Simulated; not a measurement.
# Diamond(111) ending in Cl, face by face

A diamond(111) slab of 6 atomic planes whose upper face ends in Cl on 25 % of the surface atoms and hydrogen on the rest, and whose lower face ends in hydrogen (a = 2.522 Å in the plane for the 1 × 1 cell; the run's own cell, to which the k-points belong, is 2 × 2). Each panel weighs the states by their share in the outer region on that side and the vacuum beyond, unfolded onto the zone of the 1 × 1 surface cell. Taken from a PBE calculation by the program (a plane-wave cutoff of 420 eV and 6 × 6 × 1 k-points). Zero is the highest filled state on the path.

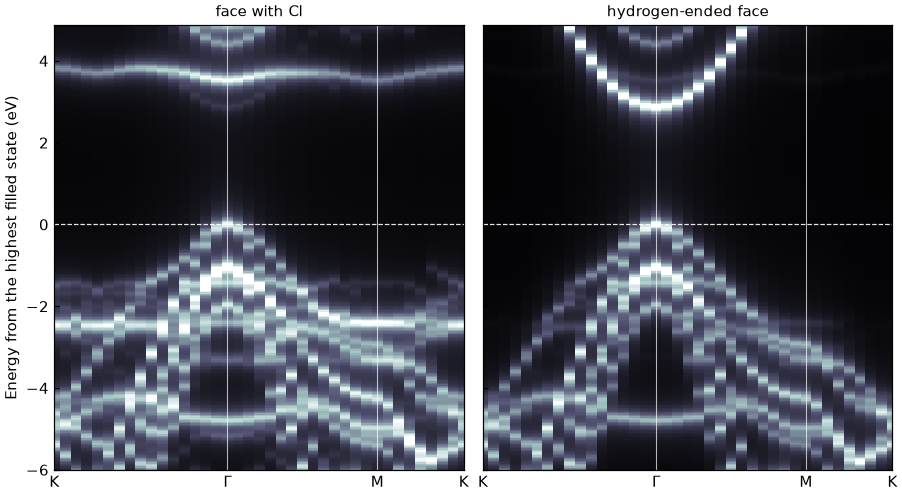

Some levels keep to one side. These, for example, have over 60 % of the weight in the outer layers of one face and under 10 % in those of the other:

| held by | point | energy (eV) | share there (%) | share at the other face (%) |
| --- | --- | --- | --- | --- |
| face with Cl | K | −2.43 | 96 | 1 |
| face with Cl | Γ | −2.40 | 93 | 1 |
| face with Cl | K | −2.51 | 92 | 1 |
| hydrogen-ended face | Γ | 2.87 | 85 | 3 |

For comparison, half of the levels shown have more than 31 % of their weight in the outer layers with Cl and more than 31 % in those of the other face. In so thin a slab bulk bands appear as separate lines too, which reach both faces. Empty levels, the lowest ones included, can lie mostly in the vacuum beyond the atoms, which counts to the nearer face. For this picture levels are drawn 200 meV wide (full width at half height); bright means much weight. Each panel has its own colour scale. Spin–orbit coupling is left out.

Run time: 87 s on 4 threads of Arm Neoverse V1, shared host (SCF, states at listed k-points and DOS, PBE, H7C24Cl, 32 atoms, k-mesh 6×6×1, cutoff 420 eV).
